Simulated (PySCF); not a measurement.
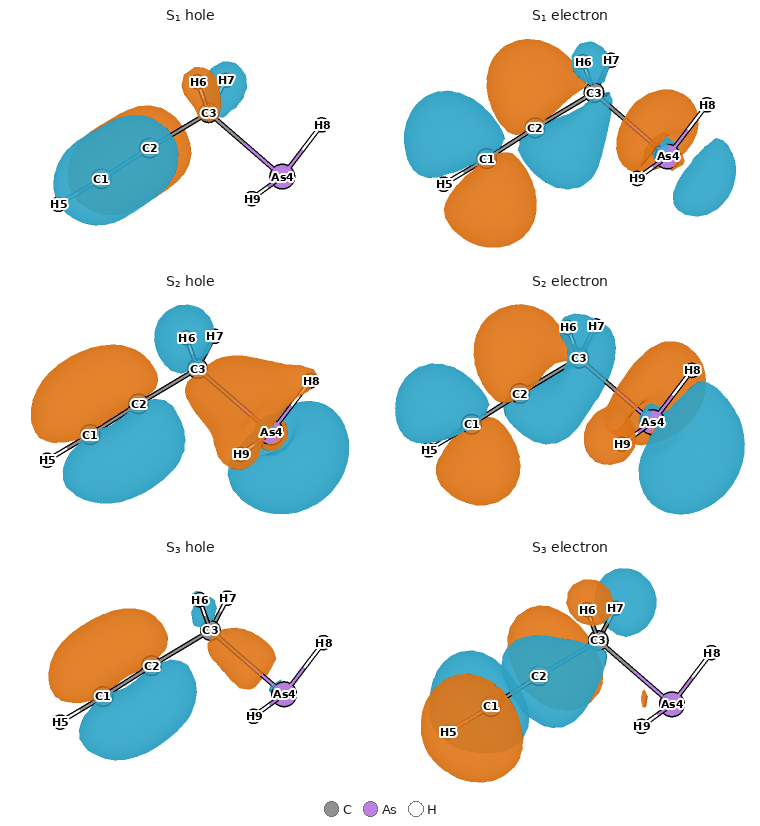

Figure 1: C$_{3}$H$_{5}$As, SMILES `C#CC[AsH2]`. Leading natural transition orbitals (full linear response singlet states).

Level of theory: ωB97X/def2-SVP (PySCF), at a geometry from GFN2-xTB. No frequency check shows the geometry to be a minimum. GFN2-xTB bond lengths at metals and heavier atoms can be off by up to 0.1 Å and shapes distorted, which carries into these values. Without diffuse functions Rydberg states are missing, so the states' numbers hold for this basis only.

The calculation's input:

```python
import numpy as np
from pyscf import gto, scf, dft, tdscf
from pyscf.scf import atom_ks, atom_hf
from scipy.linalg import block_diag

def solve(mol, dm0=None, hcore=None):
    mf = (dft.UKS if mol.spin else dft.RKS)(mol, xc='wb97x')
    mf.grids.level = 3
    mf = mf.density_fit(auxbasis='def2-universal-jkfit')
    mf.conv_tol, mf.max_cycle = 1e-8, 80
    if hcore is not None:
        mf.get_hcore = lambda *args: hcore
    mf.kernel(dm0)
    if not mf.converged:
        mf = mf.newton().run(mf.mo_coeff, mf.mo_occ, max_cycle=30)
    assert mf.converged, 'SCF not converged'
    return mf

mol = gto.M(atom='''
C     -2.79438    -0.51354    -0.00154
C     -1.81628     0.17829     0.00151
C     -0.61646     0.97669     0.01496
As     1.01268    -0.18954    -0.05781
H     -3.66821    -1.09414    -0.00422
H     -0.59173     1.59672     0.91547
H     -0.60405     1.63197    -0.86303
H      1.92520     0.91793     0.40306
H      0.88289    -0.64638     1.36692
''', basis='def2-svp', charge=0, spin=0, verbose=4)
mf = solve(mol)
td = mf.TDDFT()
td.nstates, td.singlet, td.conv_tol = 4, True, 1e-5
td.kernel()
td.analyze()
x, y = np.array([p[0] for p in td.xy]), np.array([p[1] + 0 * p[0] for p in td.xy])
f, mu = td.oscillator_strength(), td.transition_dipole()
nto = [td.get_nto(state=i + 1, verbose=4) for i in range(len(td.e))]
# spherically averaged free atoms, for the promolecule
atm = atom_ks.get_atm_nrks(mol, xc='wb97x')
pro = block_diag(*[(atm[a[0]][2] * atm[a[0]][3]) @ atm[a[0]][2].T for a in mol._atom])
np.savez('result.npz', e=td.e, f=f, ok=td.converged, w=[n[0] for n in nto], nto=[n[1] for n in nto], x=x, y=y, c=mf.mo_coeff, occ=mf.mo_occ, eps=mf.mo_energy, pro=pro, mu=mu)
```

Command:

```sh
OMP_NUM_THREADS=1 python input.py
```

The run took 8.5 min on 1 thread of Intel(R) Xeon(R) Processor @ 2.50GHz (Skylake/Cascade Lake) (shared host), peak memory 0.63 GiB.

Describe these excited states.

Answer. By state:
- S₁: 6.65 eV (187 nm), f = 0.003; the leading pair carries 62 %; hole on C1 (44 %), C2 (37 %) and C3 (6 %), electron on C1 (36 %), C2 (32 %) and As4 (11 %) (shares are of the whole state, not of the leading pair alone); their centroids lie 0.3 Å apart.
- S₂: 6.84 eV (181 nm), f = 0.135 (bright); the leading pair carries 66 %; hole on C1 (31 %), As4 (27 %) and C2 (24 %), electron on As4 (26 %), C1 (25 %) and C2 (23 %) (shares are of the whole state, not of the leading pair alone); their centroids lie 0.1 Å apart; S₃ lies within 0.1 eV of it.
- S₃: 6.94 eV (179 nm), f = 0.012; the leading pair carries 64 %; hole on C1 (45 %), C2 (37 %) and C3 (6 %), electron on C1 (37 %), C2 (33 %) and C3 (8 %) (shares are of the whole state, not of the leading pair alone); their centroids lie 0.2 Å apart; S₂ and S₄ lie within 0.1 eV of it.
